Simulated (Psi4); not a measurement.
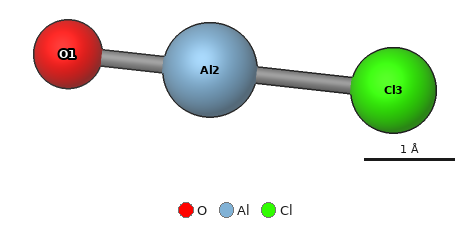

**Figure 1.** The input geometry (ball-and-stick view, seen at an oblique angle; atoms are numbered from 1 in the order of the input). Sticks mark near contacts. Bond lengths as drawn: Al–Cl 2.06 Å and Al–O 1.59 Å.

**Run report: AlClO, property calculation**

- system: AlClO
- method: PBE0/def2-TZVPP, RKS, dispersion D4 (Psi4 1.11)

The geometry was optimised with PBE0/def2-TZVP.

Input (alclo.in)
```
memory 3300 mb

molecule geom {
  0 1
  O      0.161080     1.738200     0.216050
  Al     0.033570     0.167260    -0.009780
  Cl    -0.126720    -1.864470    -0.300890
  units angstrom
  symmetry c1
}

set globals {
  scf_type             df
  dft_radial_points    99
  dft_spherical_points 590
}

e_tot, wfn = energy('pbe0-d4/def2-TZVPP', return_wfn=True)
oeprop(wfn, 'DIPOLE', 'MULLIKEN_CHARGES', 'LOWDIN_CHARGES', 'WIBERG_LOWDIN_INDICES', title='PBE0-D4')
```

Machine: 2 threads of Intel Xeon @ 2.50GHz (Skylake/Cascade Lake), 176 GiB of memory available, shared host.

Launch command:
```bash
psi4 -n 2 alclo.in alclo.out
```

The program's output
```
Psi4 1.11 release

   => Loading Basis Set <=

    Name: DEF2-TZVPP
    Role: ORBITAL
    Keyword: BASIS

   => PBE0-D4(BJ,EEQ)ATM: Empirical Dispersion <=

        a1 =       0.400856
        a2 =       5.029288
       alp =      16.000000
        s6 =       1.000000
        s8 =       1.200655
        s9 =       1.000000
        ga =       3.000000
        gc =       2.000000
        wf =       6.000000

         ---------------------------------------------------------
                                   SCF
                              RKS Reference
                        2 Threads,   3147 MiB Core
         ---------------------------------------------------------

  ==> Geometry <==

    Molecular point group: c1
    Full point group: Cs

    Geometry (in Angstrom), charge = 0, multiplicity = 1:

       Center              X                  Y                   Z               Mass
    ------------   -----------------  -----------------  -----------------  -----------------
         O            0.232743060072     2.176676983725     0.000000000000    15.994914619570
         AL           0.061937759095     0.593662131692     0.000000000000    26.981538530000
         CL          -0.154248166409    -1.453684530384    -0.000000000000    34.968852682000

  Running in c1 symmetry.

  Rotational constants: A = 251053.35275  B =      0.10471  C =      0.10471 [cm^-1]
  Rotational constants: A = 7526390170.89841  B =   3139.19686  C =   3139.19555 [MHz]
  Nuclear repulsion =  111.083229478538783

  Charge       = 0
  Multiplicity = 1
  Electrons    = 38
  Nalpha       = 19
  Nbeta        = 19

  ==> Algorithm <==

  SCF Algorithm Type is DF.
  DIIS enabled.
  MOM disabled.
  Fractional occupation disabled.
  Guess Type is SAD.
  Energy threshold   = 1.00e-06
  Density threshold  = 1.00e-06
  Integral threshold = 1.00e-12

  ==> Primary Basis <==

  Basis Set: DEF2-TZVPP
    Blend: DEF2-TZVPP
    Number of shells: 39
    Number of basis functions: 115
    Number of Cartesian functions: 132
    Spherical Harmonics?: true
    Max angular momentum: 3

  ==> DFT Potential <==

   => LibXC <=

    Version 7.1.2

   => Composite Functional: PBE0-D4BJEEQATM <=

    PBE0-d4bjeeqatm Hyb-GGA Exchange-Correlation Functional

    Deriv               =              1
    GGA                 =           TRUE
    Meta                =          FALSE

    Exchange Hybrid     =           TRUE
    MP2 Hybrid          =          FALSE

   => Exchange Functionals <=

    0.7500   Perdew, Burke & Ernzerhof

   => Exact (HF) Exchange <=

    0.2500               HF

   => Correlation Functionals <=

    1.0000   Perdew, Burke & Ernzerhof

   => LibXC Density Thresholds  <==

    XC_HYB_GGA_XC_PBEH:  1.00E-15

   => Molecular Quadrature <=

    Radial Scheme          =       TREUTLER
    Pruning Scheme         =           NONE
    Nuclear Scheme         =       TREUTLER

    Blocking Scheme        =         OCTREE
    BS radius alpha        =              1
    Pruning alpha          =              1
    Radial Points          =             99
    Spherical Points       =            590
    Total Points           =         166546
    Total Blocks           =           1328
    Max Points             =            256
    Max Functions          =            108
    Weights Tolerance      =       1.00E-15

   => Loading Basis Set <=

    Name: (DEF2-TZVPP AUX)
    Role: JKFIT
    Keyword: DF_BASIS_SCF

  ==> Integral Setup <==

  DFHelper Memory: AOs need 0.035 GiB; user supplied 1.915 GiB.
  SCF_SUBTYPE=INCORE selected. In-core MEM_DF algorithm will be used.
  Using in-core AOs.

  ==> MemDFJK: Density-Fitted J/K Matrices <==

    J tasked:                   Yes
    K tasked:                   Yes
    wK tasked:                   No
    Memory [MiB]:              1960
    Algorithm:                 Core
    Schwarz Cutoff:           1E-12
    Mask sparsity (%):       5.7618
    Fitting Condition:        1E-10

   => Auxiliary Basis Set <=

  Basis Set: (DEF2-TZVPP AUX)
    Blend: DEF2-UNIVERSAL-JKFIT
    Number of shells: 101
    Number of basis functions: 333
    Number of Cartesian functions: 403
    Spherical Harmonics?: true
    Max angular momentum: 4

  Cached 100.0% of DFT collocation blocks in 0.390 [GiB].

  Minimum eigenvalue in the overlap matrix is 3.8333099765E-03.
  Reciprocal condition number of the overlap matrix is 9.1353750599E-04.
    Using symmetric orthogonalization.

  ==> Pre-Iterations <==

  SCF Guess: Superposition of Atomic Densities via on-the-fly atomic UHF (no occupation information).

   -------------------------
    Irrep   Nso     Nmo
   -------------------------
     A        115     115
   -------------------------
    Total     115     115
   -------------------------

  ==> Iterations <==

                           Total Energy        Delta E     RMS |[F,P]|

   @DF-RKS iter SAD:  -777.01281364450006   -7.77013e+02   0.00000e+00
   @DF-RKS iter   1:  -777.20501689185778   -1.92203e-01   8.76736e-03 DIIS/ADIIS
   @DF-RKS iter   2:  -771.56315960143900    5.64186e+00   2.12051e-02 DIIS/ADIIS
   @DF-RKS iter   3:  -777.53770850451951   -5.97455e+00   3.09757e-03 DIIS/ADIIS
   @DF-RKS iter   4:  -777.60196792065085   -6.42594e-02   1.44996e-03 DIIS/ADIIS
   @DF-RKS iter   5:  -777.61208159361206   -1.01137e-02   3.41811e-04 DIIS/ADIIS
   @DF-RKS iter   6:  -777.61260673350421   -5.25140e-04   1.37140e-04 DIIS/ADIIS
   @DF-RKS iter   7:  -777.61271515173621   -1.08418e-04   3.22121e-05 DIIS
   @DF-RKS iter   8:  -777.61271832917544   -3.17744e-06   2.05617e-05 DIIS
   @DF-RKS iter   9:  -777.61271977041633   -1.44124e-06   1.26327e-05 DIIS
   @DF-RKS iter  10:  -777.61272064439186   -8.73976e-07   2.57405e-06 DIIS
   @DF-RKS iter  11:  -777.61272068094434   -3.65525e-08   1.30096e-07 DIIS
  Energy and wave function converged.

  ==> Post-Iterations <==

   Electrons on quadrature grid:
      Ntotal   =   37.9999996817 ; deviation = -3.183e-07

    Orbital Energies [Eh]
    ---------------------

    Doubly Occupied:

       1A   -101.746773     2A    -56.196682     3A    -19.153643
       4A     -9.573839     5A     -7.304804     6A     -7.301047
       7A     -7.301047     8A     -4.229988     9A     -2.761578
      10A     -2.761578    11A     -2.754898    12A     -0.896467
      13A     -0.883973    14A     -0.472416    15A     -0.398801
      16A     -0.398801    17A     -0.332406    18A     -0.290445
      19A     -0.290445

    Virtual:

      20A     -0.095548    21A     -0.025664    22A     -0.025663
      23A      0.081311    24A      0.120305    25A      0.139148
      26A      0.139148    27A      0.167820    28A      0.167820
      29A      0.215950    30A      0.264460    31A      0.264461
      32A      0.342948    33A      0.342949    34A      0.373020
      35A      0.387641    36A      0.389606    37A      0.389606
      38A      0.533988    39A      0.533990    40A      0.579334
      41A      0.627852    42A      0.644389    43A      0.644389
      44A      0.677568    45A      0.677568    46A      0.730652
      47A      0.730652    48A      0.738756    49A      0.738756
      50A      0.754775    51A      0.754775    52A      0.841517
      53A      0.964216    54A      1.027762    55A      1.092558
      56A      1.092558    57A      1.325234    58A      1.659843
      59A      1.659843    60A      1.745969    61A      1.745970
      62A      1.805947    63A      1.805947    64A      1.868269
      65A      1.869270    66A      1.869270    67A      1.923756
      68A      2.049279    69A      2.049279    70A      2.050779
      71A      2.050782    72A      2.120904    73A      2.120904
      74A      2.183973    75A      2.206884    76A      2.206884
      77A      2.467043    78A      2.467047    79A      2.628893
      80A      2.926183    81A      2.976014    82A      2.976016
      83A      3.097244    84A      3.097244    85A      3.130461
      86A      3.258970    87A      3.258970    88A      3.430801
      89A      3.807288    90A      5.216407    91A      5.216407
      92A      5.232110    93A      5.232110    94A      5.239030
      95A      5.239030    96A      5.411086    97A      6.374851
      98A      6.374852    99A      6.710033   100A      6.710034
     101A      6.856402   102A      7.668196   103A      8.034462
     104A      8.034469   105A      8.154009   106A      8.154010
     107A      8.213851   108A      9.193573   109A      9.193574
     110A     10.064044   111A     10.748615   112A     10.748616
     113A     11.275001   114A     25.028025   115A     43.702108

    Final Occupation by Irrep:
              A
    DOCC [    19 ]
    NA   [    19 ]
    NB   [    19 ]

  @DF-RKS Final Energy:  -777.61272068094434

   => Energetics <=

    Nuclear Repulsion Energy =            111.0832294785387830
    One-Electron Energy =               -1297.7316101144706408
    Two-Electron Energy =                 450.7582423308141415
    DFT Exchange-Correlation Energy =     -41.7206842361124046
    Empirical Dispersion Energy =          -0.0018981397140870
    VV10 Nonlocal Energy =                  0.0000000000000000
    Total Energy =                       -777.6127206809443351

Computation Completed

Properties will be evaluated at   0.000000,   0.000000,   0.000000 [a0]

Properties computed using the SCF density matrix

 Multipole Moments:

 ------------------------------------------------------------------------------------
     Multipole            Electronic (a.u.)      Nuclear  (a.u.)        Total (a.u.)
 ------------------------------------------------------------------------------------

 L = 1.  Multiply by 2.5417464519 to convert [e a0] to [Debye]
 Dipole X            :         -0.2548988            0.0848799           -0.1700189
 Dipole Y            :         -2.3487706            0.7906360           -1.5581346
 Dipole Z            :          0.0000000            0.0000000            0.0000000
 Magnitude           :                                                    1.5673831

 ------------------------------------------------------------------------------------

	total time  =          7 seconds =       0.12 minutes

Properties will be evaluated at   0.000000,   0.000000,   0.000000 [a0]

Properties computed using the PBE0-D4 density matrix

 Multipole Moments:

 ------------------------------------------------------------------------------------
     Multipole            Electronic (a.u.)      Nuclear  (a.u.)        Total (a.u.)
 ------------------------------------------------------------------------------------

 L = 1.  Multiply by 2.5417464519 to convert [e a0] to [Debye]
 Dipole X            :         -0.2548988            0.0848799           -0.1700189
 Dipole Y            :         -2.3487706            0.7906360           -1.5581346
 Dipole Z            :          0.0000000            0.0000000            0.0000000
 Magnitude           :                                                    1.5673831

 ------------------------------------------------------------------------------------
  Mulliken Charges: (a.u.)
   Center  Symbol    Alpha    Beta     Spin     Total
       1     O     4.25313  4.25313  0.00000 -0.50625
       2    AL     6.17956  6.17956  0.00000  0.64087
       3    CL     8.56731  8.56731  0.00000 -0.13462

   Total alpha = 19.00000, Total beta = 19.00000, Total charge =  0.00000

  Lowdin Charges: (a.u.)
   Center  Symbol    Alpha    Beta     Spin     Total
       1     O     4.12487  4.12487  0.00000 -0.24975
       2    AL     6.56299  6.56299  0.00000 -0.12597
       3    CL     8.31214  8.31214  0.00000  0.37572

  Total alpha = 19.00000, Total beta = 19.00000, Total charge =  0.00000

  Wiberg Bond Indices using Orthogonal Lowdin Orbitals:

  Irrep: 1 Size: 3 x 3

                 1                   2                   3

    1     0.00000000000000     2.71201578986011     0.06901599912414
    2     2.71201578986011     0.00000000000000     2.12865883394395
    3     0.06901599912414     2.12865883394395     0.00000000000000

  Atomic Valences:

 #  #
 Irrep: 1
      1:    2.781031788984256
      2:    4.840674623804061
      3:    2.197674833068092

    Psi4 run time: 0:00:07.04
```

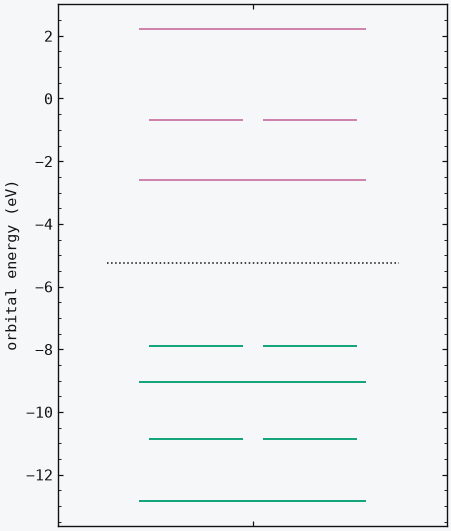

**Figure 2.** Orbital energies near the frontier; the dotted line parts filled from empty levels, and levels within 0.02 eV of each other stand side by side. Highest filled −7.90 eV, lowest empty −2.60 eV, 5.30 eV apart.

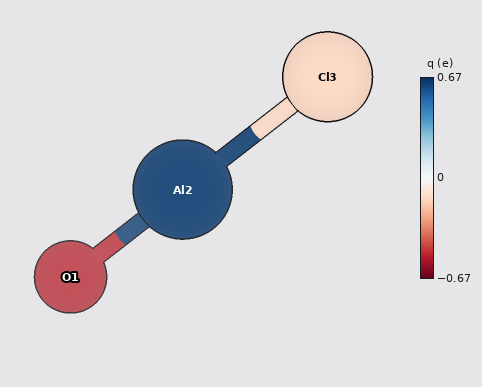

**Figure 3.** Mulliken charges, as the colour of each atom (ball-and-stick view, seen at an oblique angle; atoms are numbered from 1 in the order of the input). By element: O −0.51, Al +0.64 and Cl −0.13 e.

Results in brief

- outcome: converged
- total energy: −777.612721 hartree
- dispersion energy: −0.001898 hartree
- basis functions: 115
- HOMO: −7.90 eV
- LUMO: −2.60 eV
- dipole moment: 3.98 D
- wall time: 8.7 s (CPU time 20 s)
- peak memory: 0.66 GiB
